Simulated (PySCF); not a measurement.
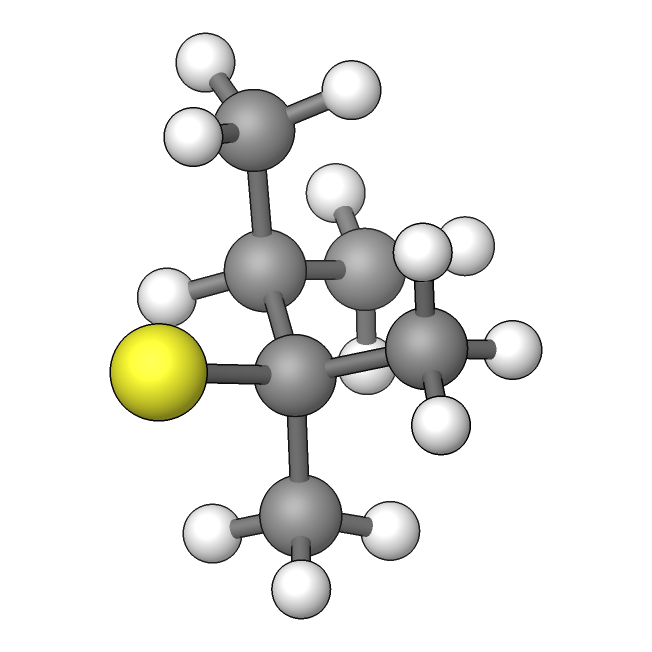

Rendered structure (ball-and-stick style). Every bond is drawn as one stick, whatever its order. Colours: carbon grey, sulfur yellow, hydrogen white.

Charge −1, singlet. The geometry was computed by an optimisation with GFN2-xTB. No frequency run is at hand to confirm it as a minimum.

> Count the atoms of each element.

C₆H₁₃S⁻, 20 atoms: 6 carbon, 13 hydrogen and 1 sulfur.

> Describe its rings.

It has no ring.

> What is its SMILES?

CC(C)C(C)(C)[S-]

The parts below concern this one geometry. Atoms keep their numbers from picture to picture.

### Shape

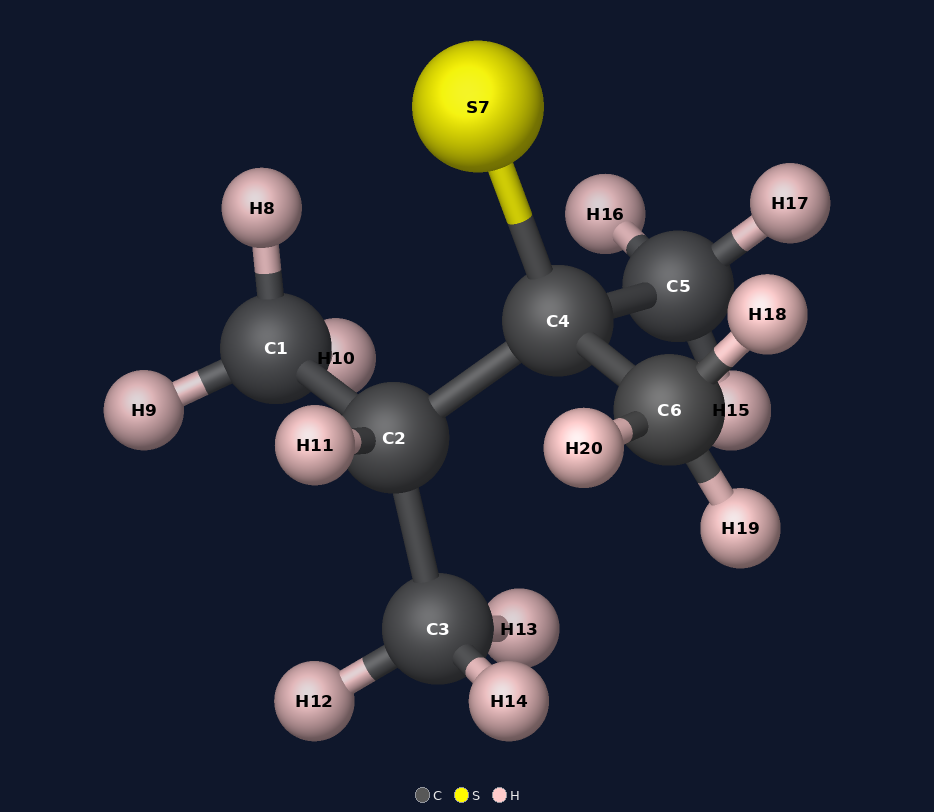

The atoms are numbered. No frequency run is at hand to confirm it as a minimum.

Estimate the angles C1–C2–C3, C2–C3–H12, C2–C3–H13, C2–C3–H14, C2–C4–C6, C3–C2–C4, C4–C2–H11, C4–C5–H17, C4–C6–H18, C5–C4–C6, C5–C4–S7, C6–C4–S7.

```json
{"angle": "C1–C2–C3", "degrees": "109.6"}
{"angle": "C2–C3–H12", "degrees": "109.7"}
{"angle": "C2–C3–H13", "degrees": "110.9"}
{"angle": "C2–C3–H14", "degrees": "111.5"}
{"angle": "C2–C4–C6", "degrees": "110.2"}
{"angle": "C3–C2–C4", "degrees": "114.8"}
{"angle": "C4–C2–H11", "degrees": "105.4"}
{"angle": "C4–C5–H17", "degrees": "108.8"}
{"angle": "C4–C6–H18", "degrees": "109.0"}
{"angle": "C5–C4–C6", "degrees": "108.7"}
{"angle": "C5–C4–S7", "degrees": "108.8"}
{"angle": "C6–C4–S7", "degrees": "108.0"}
```

### Electronic properties

No frequency run is at hand to confirm it as a minimum. Level of theory: PBE0/def2-SVPD, gas phase (PySCF 2.14.0).

Predict the main results.

- HOMO energy (Kohn–Sham orbital): −0.17 eV
- mean static polarisability: 118.4 bohr³

### Quadrupole coupling

No frequency run is at hand to confirm it as a minimum. Electric field gradients from the ground-state density, PBE0/pcSseg-1 (PySCF 2.14.0), non-relativistic apart from any core potentials.

Give the largest field-gradient component, the quadrupole coupling constant and the asymmetry for 33S at S7 (Q = −67.81 mb), 2H at H8 (Q = 2.86 mb), 2H at H9 (Q = 2.86 mb).

```tsv
atom	V_zz (a.u.)	e²qQ/h (MHz)	η
S7	2.863	−45.6	0.01
H8	0.296	0.199	0.02
H9	0.319	0.214	0.02
```

### Bond orders

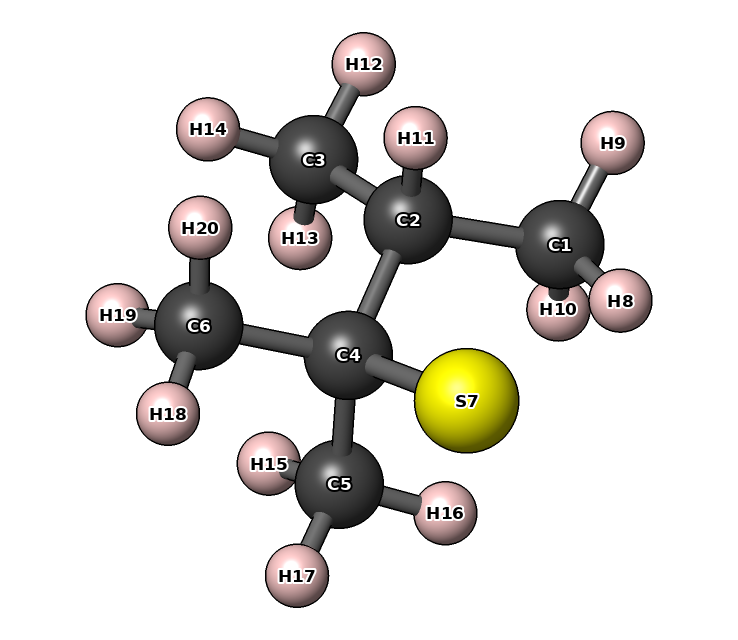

The thickness of each stick grows with its Mayer bond order. No frequency run is at hand to confirm it as a minimum. Computed with PBE0/pcSseg-1 (PySCF 2.14.0).

> Which bond between heavy atoms has the highest Mayer bond order?

C4–S7, 1.13, at a length of 1.826 Å.

List the Mayer bond orders of C1–C2, C2–C3, C2–C4, C4–C5, C4–C6, C4–S7 (bonds between heavy atoms, one of each equivalent set).

| bond | Mayer order | length (Å) |
| --- | --- | --- |
| C1–C2 | 1.04 | 1.527 |
| C2–C3 | 1.00 | 1.531 |
| C2–C4 | 0.95 | 1.548 |
| C4–C5 | 0.96 | 1.530 |
| C4–C6 | 0.99 | 1.532 |
| C4–S7 | 1.13 | 1.826 |

Wall times with 20 atoms in the input: PBE0/pcSseg-1 NMR shielding, 41 s; TDDFT PBE0/def2-SVPD, 52 s. They ran on one thread of Arm Neoverse V1. Each time covers all that its run computed. The hosts were shared, so the times are rough.
